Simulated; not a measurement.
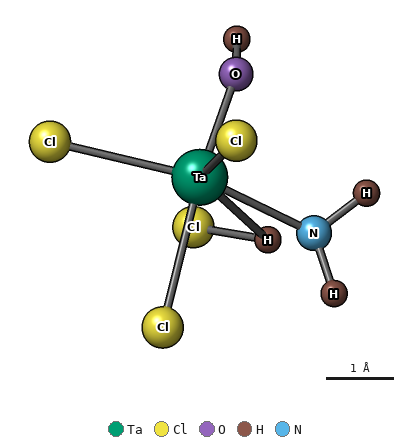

**Figure 1.** The input geometry (ball-and-stick view, seen at a tilt). Sticks mark near contacts.

# Run report: TaNH4Cl4O, molecular dynamics (part 1 of 3)

TaNH4Cl4O, computed with RHF/def2-SVP.

It belongs to a series of runs on one base structure; here: dynamics from the highest image of the converged band.

Input file:
```yaml
crystal:
  periodic: [false, false, false]
  atoms:
    - { symbol: Ta, position_ang: [-0.372505, -0.434062, -0.271395] }
    - { symbol: Cl, position_ang: [2.629379, 0.224814, -0.115881] }
    - { symbol: O, position_ang: [0.076109, -0.936116, 1.460401] }
    - { symbol: H, position_ang: [0.664625, -0.847608, 2.196065] }
    - { symbol: Cl, position_ang: [-0.15807, 0.212004, -2.539154] }
    - { symbol: Cl, position_ang: [-0.735714, 1.795792, 0.342442] }
    - { symbol: Cl, position_ang: [-2.450784, -1.386246, -0.381764] }
    - { symbol: "N", position_ang: [0.972915, -1.932772, -0.859874] }
    - { symbol: H, position_ang: [1.075308, -2.731106, -0.253744] }
    - { symbol: H, position_ang: [1.021795, -2.218243, -1.82351] }
    - { symbol: H, position_ang: [2.054346, -1.022755, -0.576486] }
basis:
  gaussian: { orbitals: def2-SVP }
hamiltonian:
  xc: hf
md:
  timestep: 0.5
  n_steps: 200
  ensemble: nve
  temperature: 100.0
  initial_velocities: maxwell_boltzmann
  seed: 9685
```

Command:
```bash
dft run input.yaml --threads 4 --pin off --max-ram 5120MiB --backend cpu --events-out ev --progress --plain --runs-dir out
```

The program's output:
```
Engine: dft, aarch64-unknown-linux-gnu
Functional definition: HF
  exchange = exact_x
  correlation = 0
1553 factors; integrals over basis functions are off by at most 4.9e-4 eV
mean field evaluation 1: about -55112.0922 eV, gradient 5.5e1 eV
mean field evaluation 2: about -55112.3016 eV, gradient 5.6e1 eV
mean field evaluation 4: about -55119.2095 eV, gradient 5.4e0 eV
mean field evaluation 8: about -55119.3122 eV, gradient 6.6e-1 eV
mean field -55119.31410062 eV, -2025.5974319848 hartree, gradient 6.2e-5 eV, S^2 0.000000; 0 other end points of the search recorded, 0 dependent functions left out
the calculation of the forces begins
reference -55119.31410062 eV, -2025.5974319848 hartree; 50, 50 occupied and 102, 102 virtual orbitals, 1553 factors
md step     0: t =     0.00 fs  T =   100.0 K  F+E_penalty+E_count = -55119.31410062 eV  E_kin = 0.116334 eV  conserved = -55119.19776662 eV  (40 SCF iters)
these checks for a lower state are left out or cut short: starts, cluster_reference, orbital_swaps, neighbouring_geometries, increment
1553 factors; integrals over basis functions are off by at most 5.2e-4 eV
mean field evaluation 16: about -55119.3051 eV, gradient 1.2e0 eV
mean field -55119.30894336 eV, -2025.5972424591 hartree, gradient 1.6e-5 eV, S^2 0.000000; 0 other end points of the search recorded, 0 dependent functions left out
the calculation of the forces begins
reference -55119.30894336 eV, -2025.5972424591 hartree; 50, 50 occupied and 102, 102 virtual orbitals, 1553 factors
md step     1: t =     0.50 fs  T =    95.7 K  F+E_penalty+E_count = -55119.30894336 eV  E_kin = 0.111341 eV  conserved = -55119.19760212 eV  (40 SCF iters)
[... from here on the SCF iterations and repeated set-up lines of each step are left out, up to the last step ...]
md step     2: t =     1.00 fs  T =    84.5 K  F+E_penalty+E_count = -55119.29547165 eV  E_kin = 0.098342 eV  conserved = -55119.19712987 eV  (41 SCF iters)
md step     3: t =     1.50 fs  T =    72.5 K  F+E_penalty+E_count = -55119.28100945 eV  E_kin = 0.084388 eV  conserved = -55119.19662096 eV  (41 SCF iters)
md step     4: t =     2.00 fs  T =    66.2 K  F+E_penalty+E_count = -55119.27337027 eV  E_kin = 0.076976 eV  conserved = -55119.19639444 eV  (41 SCF iters)
md step     5: t =     2.50 fs  T =    68.3 K  F+E_penalty+E_count = -55119.27603748 eV  E_kin = 0.079453 eV  conserved = -55119.19658448 eV  (42 SCF iters)
md step     6: t =     3.00 fs  T =    76.6 K  F+E_penalty+E_count = -55119.28613709 eV  E_kin = 0.089094 eV  conserved = -55119.19704302 eV  (41 SCF iters)
md step     7: t =     3.50 fs  T =    85.2 K  F+E_penalty+E_count = -55119.29662063 eV  E_kin = 0.099145 eV  conserved = -55119.19747565 eV  (41 SCF iters)
md step     8: t =     4.00 fs  T =    88.6 K  F+E_penalty+E_count = -55119.30071809 eV  E_kin = 0.103062 eV  conserved = -55119.19765578 eV  (41 SCF iters)
md step     9: t =     4.50 fs  T =    84.2 K  F+E_penalty+E_count = -55119.29549306 eV  E_kin = 0.097965 eV  conserved = -55119.19752813 eV  (41 SCF iters)
md step    10: t =     5.00 fs  T =    73.6 K  F+E_penalty+E_count = -55119.28282667 eV  E_kin = 0.085645 eV  conserved = -55119.19718146 eV  (41 SCF iters)
md step    11: t =     5.50 fs  T =    61.3 K  F+E_penalty+E_count = -55119.26808348 eV  E_kin = 0.071301 eV  conserved = -55119.19678263 eV  (41 SCF iters)
md step    12: t =     6.00 fs  T =    52.4 K  F+E_penalty+E_count = -55119.25747307 eV  E_kin = 0.060958 eV  conserved = -55119.19651498 eV  (41 SCF iters)
md step    13: t =     6.50 fs  T =    50.4 K  F+E_penalty+E_count = -55119.25514180 eV  E_kin = 0.058627 eV  conserved = -55119.19651486 eV  (41 SCF iters)
md step    14: t =     7.00 fs  T =    55.2 K  F+E_penalty+E_count = -55119.26106597 eV  E_kin = 0.064266 eV  conserved = -55119.19679963 eV  (41 SCF iters)
md step    15: t =     7.50 fs  T =    63.3 K  F+E_penalty+E_count = -55119.27084806 eV  E_kin = 0.073618 eV  conserved = -55119.19723041 eV  (41 SCF iters)
md step    16: t =     8.00 fs  T =    69.1 K  F+E_penalty+E_count = -55119.27791357 eV  E_kin = 0.080351 eV  conserved = -55119.19756291 eV  (41 SCF iters)
md step    17: t =     8.50 fs  T =    68.5 K  F+E_penalty+E_count = -55119.27725689 eV  E_kin = 0.079668 eV  conserved = -55119.19758864 eV  (41 SCF iters)
md step    18: t =     9.00 fs  T =    61.3 K  F+E_penalty+E_count = -55119.26857529 eV  E_kin = 0.071291 eV  conserved = -55119.19728388 eV  (41 SCF iters)
md step    19: t =     9.50 fs  T =    51.3 K  F+E_penalty+E_count = -55119.25655849 eV  E_kin = 0.059708 eV  conserved = -55119.19685021 eV  (41 SCF iters)
md step    20: t =    10.00 fs  T =    44.1 K  F+E_penalty+E_count = -55119.24783134 eV  E_kin = 0.051261 eV  conserved = -55119.19657057 eV  (41 SCF iters)
md step    21: t =    10.50 fs  T =    43.1 K  F+E_penalty+E_count = -55119.24670237 eV  E_kin = 0.050111 eV  conserved = -55119.19659133 eV  (41 SCF iters)
md step    22: t =    11.00 fs  T =    48.2 K  F+E_penalty+E_count = -55119.25292249 eV  E_kin = 0.056088 eV  conserved = -55119.19683479 eV  (42 SCF iters)
md step    23: t =    11.50 fs  T =    56.4 K  F+E_penalty+E_count = -55119.26276455 eV  E_kin = 0.065656 eV  conserved = -55119.19710816 eV  (42 SCF iters)
md step    24: t =    12.00 fs  T =    64.2 K  F+E_penalty+E_count = -55119.27191618 eV  E_kin = 0.074657 eV  conserved = -55119.19725957 eV  (41 SCF iters)
md step    25: t =    12.50 fs  T =    69.3 K  F+E_penalty+E_count = -55119.27788877 eV  E_kin = 0.080650 eV  conserved = -55119.19723836 eV  (41 SCF iters)
md step    26: t =    13.00 fs  T =    72.1 K  F+E_penalty+E_count = -55119.28090799 eV  E_kin = 0.083836 eV  conserved = -55119.19707182 eV  (41 SCF iters)
md step    27: t =    13.50 fs  T =    74.6 K  F+E_penalty+E_count = -55119.28355236 eV  E_kin = 0.086730 eV  conserved = -55119.19682222 eV  (41 SCF iters)
md step    28: t =    14.00 fs  T =    80.1 K  F+E_penalty+E_count = -55119.28975679 eV  E_kin = 0.093189 eV  conserved = -55119.19656749 eV  (41 SCF iters)
md step    29: t =    14.50 fs  T =    92.1 K  F+E_penalty+E_count = -55119.30354164 eV  E_kin = 0.107151 eV  conserved = -55119.19639114 eV  (41 SCF iters)
md step    30: t =    15.00 fs  T =   112.9 K  F+E_penalty+E_count = -55119.32770174 eV  E_kin = 0.131347 eV  conserved = -55119.19635449 eV  (41 SCF iters)
md step    31: t =    15.50 fs  T =   143.1 K  F+E_penalty+E_count = -55119.36292263 eV  E_kin = 0.166471 eV  conserved = -55119.19645198 eV  (41 SCF iters)
md step    32: t =    16.00 fs  T =   181.7 K  F+E_penalty+E_count = -55119.40797029 eV  E_kin = 0.211369 eV  conserved = -55119.19660103 eV  (40 SCF iters)
md step    33: t =    16.50 fs  T =   227.2 K  F+E_penalty+E_count = -55119.46101042 eV  E_kin = 0.264282 eV  conserved = -55119.19672890 eV  (42 SCF iters)
md step    34: t =    17.00 fs  T =   278.3 K  F+E_penalty+E_count = -55119.52072737 eV  E_kin = 0.323803 eV  conserved = -55119.19692460 eV  (41 SCF iters)
md step    35: t =    17.50 fs  T =   333.2 K  F+E_penalty+E_count = -55119.58509485 eV  E_kin = 0.387596 eV  conserved = -55119.19749862 eV  (41 SCF iters)
md step    36: t =    18.00 fs  T =   385.3 K  F+E_penalty+E_count = -55119.64708260 eV  E_kin = 0.448275 eV  conserved = -55119.19880710 eV  (41 SCF iters)
md step    37: t =    18.50 fs  T =   420.5 K  F+E_penalty+E_count = -55119.69006094 eV  E_kin = 0.489222 eV  conserved = -55119.20083917 eV  (41 SCF iters)
md step    38: t =    19.00 fs  T =   418.0 K  F+E_penalty+E_count = -55119.68902001 eV  E_kin = 0.486302 eV  conserved = -55119.20271829 eV  (41 SCF iters)
md step    39: t =    19.50 fs  T =   362.7 K  F+E_penalty+E_count = -55119.62448726 eV  E_kin = 0.421926 eV  conserved = -55119.20256102 eV  (42 SCF iters)
md step    40: t =    20.00 fs  T =   266.8 K  F+E_penalty+E_count = -55119.50927824 eV  E_kin = 0.310422 eV  conserved = -55119.19885602 eV  (41 SCF iters)
md step    41: t =    20.50 fs  T =   182.4 K  F+E_penalty+E_count = -55119.40580531 eV  E_kin = 0.212192 eV  conserved = -55119.19361341 eV  (41 SCF iters)
md step    42: t =    21.00 fs  T =   172.2 K  F+E_penalty+E_count = -55119.39257717 eV  E_kin = 0.200304 eV  conserved = -55119.19227271 eV  (41 SCF iters)
md step    43: t =    21.50 fs  T =   251.1 K  F+E_penalty+E_count = -55119.48874278 eV  E_kin = 0.292137 eV  conserved = -55119.19660611 eV  (41 SCF iters)
md step    44: t =    22.00 fs  T =   368.6 K  F+E_penalty+E_count = -55119.63073743 eV  E_kin = 0.428844 eV  conserved = -55119.20189364 eV  (41 SCF iters)
md step    45: t =    22.50 fs  T =   457.5 K  F+E_penalty+E_count = -55119.73618301 eV  E_kin = 0.532248 eV  conserved = -55119.20393525 eV  (41 SCF iters)
md step    46: t =    23.00 fs  T =   483.9 K  F+E_penalty+E_count = -55119.76586160 eV  E_kin = 0.562978 eV  conserved = -55119.20288311 eV  (41 SCF iters)
md step    47: t =    23.50 fs  T =   452.6 K  F+E_penalty+E_count = -55119.72721176 eV  E_kin = 0.526534 eV  conserved = -55119.20067815 eV  (41 SCF iters)
md step    48: t =    24.00 fs  T =   386.7 K  F+E_penalty+E_count = -55119.64846303 eV  E_kin = 0.449821 eV  conserved = -55119.19864162 eV  (41 SCF iters)
md step    49: t =    24.50 fs  T =   310.5 K  F+E_penalty+E_count = -55119.55839385 eV  E_kin = 0.361217 eV  conserved = -55119.19717730 eV  (41 SCF iters)
md step    50: t =    25.00 fs  T =   242.9 K  F+E_penalty+E_count = -55119.47881284 eV  E_kin = 0.282551 eV  conserved = -55119.19626154 eV  (41 SCF iters)
md step    51: t =    25.50 fs  T =   196.0 K  F+E_penalty+E_count = -55119.42378474 eV  E_kin = 0.227974 eV  conserved = -55119.19581038 eV  (42 SCF iters)
md step    52: t =    26.00 fs  T =   175.9 K  F+E_penalty+E_count = -55119.40038700 eV  E_kin = 0.204653 eV  conserved = -55119.19573384 eV  (42 SCF iters)
md step    53: t =    26.50 fs  T =   184.0 K  F+E_penalty+E_count = -55119.40994307 eV  E_kin = 0.214069 eV  conserved = -55119.19587441 eV  (41 SCF iters)
md step    54: t =    27.00 fs  T =   218.6 K  F+E_penalty+E_count = -55119.45035050 eV  E_kin = 0.254292 eV  conserved = -55119.19605802 eV  (41 SCF iters)
md step    55: t =    27.50 fs  T =   277.1 K  F+E_penalty+E_count = -55119.51864565 eV  E_kin = 0.322386 eV  conserved = -55119.19625969 eV  (41 SCF iters)
md step    56: t =    28.00 fs  T =   356.5 K  F+E_penalty+E_count = -55119.61143849 eV  E_kin = 0.414737 eV  conserved = -55119.19670178 eV  (41 SCF iters)
md step    57: t =    28.50 fs  T =   450.4 K  F+E_penalty+E_count = -55119.72179986 eV  E_kin = 0.524013 eV  conserved = -55119.19778701 eV  (41 SCF iters)
md step    58: t =    29.00 fs  T =   544.8 K  F+E_penalty+E_count = -55119.83369474 eV  E_kin = 0.633831 eV  conserved = -55119.19986394 eV  (41 SCF iters)
md step    59: t =    29.50 fs  T =   614.6 K  F+E_penalty+E_count = -55119.91772642 eV  E_kin = 0.714938 eV  conserved = -55119.20278796 eV  (41 SCF iters)
md step    60: t =    30.00 fs  T =   627.3 K  F+E_penalty+E_count = -55119.93502054 eV  E_kin = 0.729763 eV  conserved = -55119.20525738 eV  (41 SCF iters)
md step    61: t =    30.50 fs  T =   561.9 K  F+E_penalty+E_count = -55119.85830928 eV  E_kin = 0.653708 eV  conserved = -55119.20460085 eV  (41 SCF iters)
md step    62: t =    31.00 fs  T =   439.1 K  F+E_penalty+E_count = -55119.70988738 eV  E_kin = 0.510838 eV  conserved = -55119.19904890 eV  (41 SCF iters)
md step    63: t =    31.50 fs  T =   333.3 K  F+E_penalty+E_count = -55119.58014504 eV  E_kin = 0.387768 eV  conserved = -55119.19237749 eV  (41 SCF iters)
md step    64: t =    32.00 fs  T =   323.1 K  F+E_penalty+E_count = -55119.56786832 eV  E_kin = 0.375859 eV  conserved = -55119.19200943 eV  (41 SCF iters)
md step    65: t =    32.50 fs  T =   413.3 K  F+E_penalty+E_count = -55119.67890335 eV  E_kin = 0.480859 eV  conserved = -55119.19804394 eV  (41 SCF iters)
md step    66: t =    33.00 fs  T =   533.9 K  F+E_penalty+E_count = -55119.82437451 eV  E_kin = 0.621063 eV  conserved = -55119.20331183 eV  (41 SCF iters)
md step    67: t =    33.50 fs  T =   613.6 K  F+E_penalty+E_count = -55119.91807861 eV  E_kin = 0.713836 eV  conserved = -55119.20424234 eV  (41 SCF iters)
md step    68: t =    34.00 fs  T =   628.3 K  F+E_penalty+E_count = -55119.93339822 eV  E_kin = 0.730882 eV  conserved = -55119.20251662 eV  (41 SCF iters)
md step    69: t =    34.50 fs  T =   589.6 K  F+E_penalty+E_count = -55119.88631261 eV  E_kin = 0.685912 eV  conserved = -55119.20040100 eV  (41 SCF iters)
md step    70: t =    35.00 fs  T =   519.9 K  F+E_penalty+E_count = -55119.80353749 eV  E_kin = 0.604799 eV  conserved = -55119.19873895 eV  (41 SCF iters)
md step    71: t =    35.50 fs  T =   439.0 K  F+E_penalty+E_count = -55119.70824988 eV  E_kin = 0.510764 eV  conserved = -55119.19748558 eV  (41 SCF iters)
md step    72: t =    36.00 fs  T =   363.3 K  F+E_penalty+E_count = -55119.61905312 eV  E_kin = 0.422584 eV  conserved = -55119.19646906 eV  (41 SCF iters)
md step    73: t =    36.50 fs  T =   306.0 K  F+E_penalty+E_count = -55119.55162298 eV  E_kin = 0.355965 eV  conserved = -55119.19565769 eV  (41 SCF iters)
md step    74: t =    37.00 fs  T =   278.2 K  F+E_penalty+E_count = -55119.51871854 eV  E_kin = 0.323599 eV  conserved = -55119.19511951 eV  (41 SCF iters)
md step    75: t =    37.50 fs  T =   287.0 K  F+E_penalty+E_count = -55119.52885509 eV  E_kin = 0.333914 eV  conserved = -55119.19494154 eV  (42 SCF iters)
md step    76: t =    38.00 fs  T =   334.9 K  F+E_penalty+E_count = -55119.58479126 eV  E_kin = 0.389579 eV  conserved = -55119.19521190 eV  (41 SCF iters)
md step    77: t =    38.50 fs  T =   417.9 K  F+E_penalty+E_count = -55119.68216162 eV  E_kin = 0.486110 eV  conserved = -55119.19605151 eV  (41 SCF iters)
md step    78: t =    39.00 fs  T =   524.6 K  F+E_penalty+E_count = -55119.80787572 eV  E_kin = 0.610239 eV  conserved = -55119.19763660 eV  (41 SCF iters)
md step    79: t =    39.50 fs  T =   634.3 K  F+E_penalty+E_count = -55119.93806982 eV  E_kin = 0.737940 eV  conserved = -55119.20013004 eV  (41 SCF iters)
md step    80: t =    40.00 fs  T =   716.5 K  F+E_penalty+E_count = -55120.03687058 eV  E_kin = 0.833494 eV  conserved = -55119.20337664 eV  (41 SCF iters)
md step    81: t =    40.50 fs  T =   734.6 K  F+E_penalty+E_count = -55120.06082799 eV  E_kin = 0.854633 eV  conserved = -55119.20619540 eV  (41 SCF iters)
md step    82: t =    41.00 fs  T =   664.7 K  F+E_penalty+E_count = -55119.97899615 eV  E_kin = 0.773252 eV  conserved = -55119.20574386 eV  (41 SCF iters)
md step    83: t =    41.50 fs  T =   528.5 K  F+E_penalty+E_count = -55119.81423579 eV  E_kin = 0.614813 eV  conserved = -55119.19942327 eV  (41 SCF iters)
md step    84: t =    42.00 fs  T =   413.6 K  F+E_penalty+E_count = -55119.67211972 eV  E_kin = 0.481142 eV  conserved = -55119.19097799 eV  (41 SCF iters)
md step    85: t =    42.50 fs  T =   418.8 K  F+E_penalty+E_count = -55119.67756777 eV  E_kin = 0.487233 eV  conserved = -55119.19033493 eV  (41 SCF iters)
md step    86: t =    43.00 fs  T =   550.5 K  F+E_penalty+E_count = -55119.83921343 eV  E_kin = 0.640474 eV  conserved = -55119.19873933 eV  (41 SCF iters)
md step    87: t =    43.50 fs  T =   711.4 K  F+E_penalty+E_count = -55120.03387678 eV  E_kin = 0.827615 eV  conserved = -55119.20626198 eV  (41 SCF iters)
md step    88: t =    44.00 fs  T =   802.4 K  F+E_penalty+E_count = -55120.14081729 eV  E_kin = 0.933459 eV  conserved = -55119.20735799 eV  (42 SCF iters)
md step    89: t =    44.50 fs  T =   794.5 K  F+E_penalty+E_count = -55120.12852578 eV  E_kin = 0.924277 eV  conserved = -55119.20424884 eV  (41 SCF iters)
md step    90: t =    45.00 fs  T =   715.4 K  F+E_penalty+E_count = -55120.03267714 eV  E_kin = 0.832256 eV  conserved = -55119.20042127 eV  (41 SCF iters)
md step    91: t =    45.50 fs  T =   609.3 K  F+E_penalty+E_count = -55119.90633431 eV  E_kin = 0.708782 eV  conserved = -55119.19755259 eV  (41 SCF iters)
```

Time and hardware: the run behind this (11 atoms in its input) took 9 min of wall time on 4 threads of Arm Neoverse V1, with a peak memory of 0.5 GiB. The host was shared with other jobs. The program was a development build.
